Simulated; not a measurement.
# SiSn2O2: the cost of one run

Program: an electronic-structure code. Level of theory: DFT PBE+D3(BJ), scalar-relativistic, plane waves, PAW. These are calculated values, not measurements.

3 further runs of the same task are left out: 3 set aside as unsound or not needed. Runs told in other sessions of the task aren't counted.

## 1. The system as given

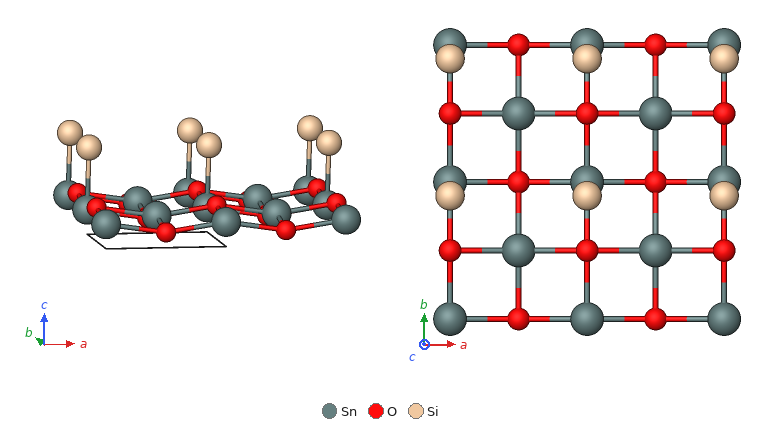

Start, viewed from the side (left, normal up) and from above (right); tin teal, oxygen red, silicon light orange; 2×2 surface cells, with atoms on the cell's edges repeated; the outline under the slab is one cell, and the vacuum is left out.

Coordinates:

```
Sn O Si
1.0
     4.72297    0.00000    0.00000
     0.00000    4.72297    0.00000
     0.00000    0.00000   16.22748
Sn O Si
2 2 1
Direct
  0.00000 0.00000 0.26891
  0.50000 0.50000 0.26891
  0.00000 0.50000 0.29133
  0.50000 0.00000 0.24650
  0.00000 0.90000 0.42249
```

This is the geometry of the first run shown, built on a cell relaxed beforehand with the same method.

## 2. The scan

Atoms count from 1 in the order of the input.

Si is moved over the surface cell; relaxed at each place: the height of the adsorbate's atoms; substrate rigid; the origin of the map has the adsorbate above O3.

The axes are (1) position of Si5 along the first surface vector, from above O3: 10 values from 0.0 to 0.9, periodic; (2) position of Si5 along the second surface vector, from above O3: 10 values from 0.0 to 0.9, periodic.

Relaxed at each point: the height of the adsorbate's atoms; substrate rigid. Points are written as (first, second).

The two vectors of the plane (Å): (4.723, 0.000, 0.000); (0.000, 4.723, 0.000).

## 3. Point (0/10, 4/10) of the map's two axes

input.yaml reads:

```yaml
crystal:
  lattice:
    - [4.7229739065, 0.0, 0.0]
    - [0.0, 4.7229739065, 0.0]
    - [0.0, 0.0, 16.2274797688]
  atoms:
    - { symbol: Sn, position: [0.0, 0.0, 0.2689105115] }
    - { symbol: Sn, position: [0.5, 0.5, 0.2689105115] }
    - { symbol: O, position: [0.0, 0.5, 0.2913255685] }
    - { symbol: O, position: [0.5, 0.0, 0.2464954544] }
    - { symbol: Si, position: [0.0, 0.9, 0.4224897425], spin: 2.0 }
basis:
  ecutwfc: 420
kpoints:
  mp_grid: { grid: [6, 6, 1] }
hamiltonian:
  xc: pbe
  pseudopotentials: { kind: paw, paw: { folder: soft_1 } }
  dispersion: d3bj
scf:
  occupations: { method: gaussian, width: 0.05 }
output:
  forces: true
  eigenvalues: true
  populations: true
magnetization:
  spin_polarized: true
relax:
  adjacent_minimum: "off"
  f_tol: 0.025
  max_steps: 16
  constraints: [{ sites: [0, 1, 2, 3] }, { sites: [4], fix: xy }]
efield:
  axis: 3
  dipole_correction: true
  ramp_width: 0.04
```

The run is started by

```sh
$ dft run input.yaml --threads 1 --pin off --max-ram 3072MiB --backend cpu --events-out ev --progress --plain --runs-dir out
```

What time and memory should one allow on 1 thread of Arm Neoverse V2, shared host?

About 2.4 min, with a peak of 0.63 GiB.
